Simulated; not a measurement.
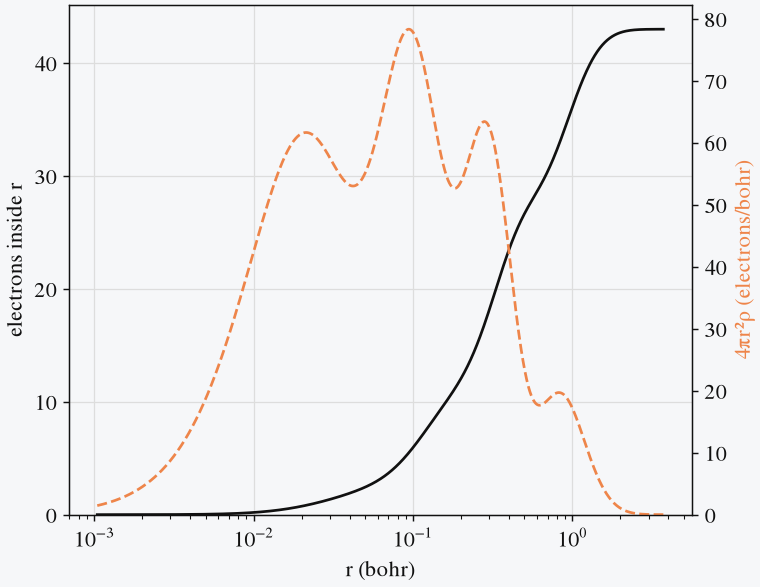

The cadmium ion Cd⁵⁺ in the configuration [Kr] 4d7 (4d: 4 up, 3 down). Computed with the in-house radial solver: scalar-relativistic Kohn-Sham, SCAN, spin-polarised, spherical densities, finite nucleus.

```
Z 48
configuration [Kr] 4d4 4d3
relativity scalar-relativistic
functional scan,scan
spin polarised
nucleus finite rms 4.6087 fm
c 137.035999084
```

The plot shows the number of electrons inside radius r (solid) and the radial density 4πr²ρ (dashed).

Question: Describe it and give its main numbers.

Answer: The count levels off at 43 electrons. Half of them lie within 0.358 bohr, 90 % within 1.17 bohr and 99 % within 1.89 bohr. The radial density has minima at 0.0421, 0.182 and 0.619 bohr, where the count stands at 2.0, 11.1 and 29.0; these part the shells that the density resolves.

The run behind this took 0.19 s of wall time on one thread (processor not recorded).
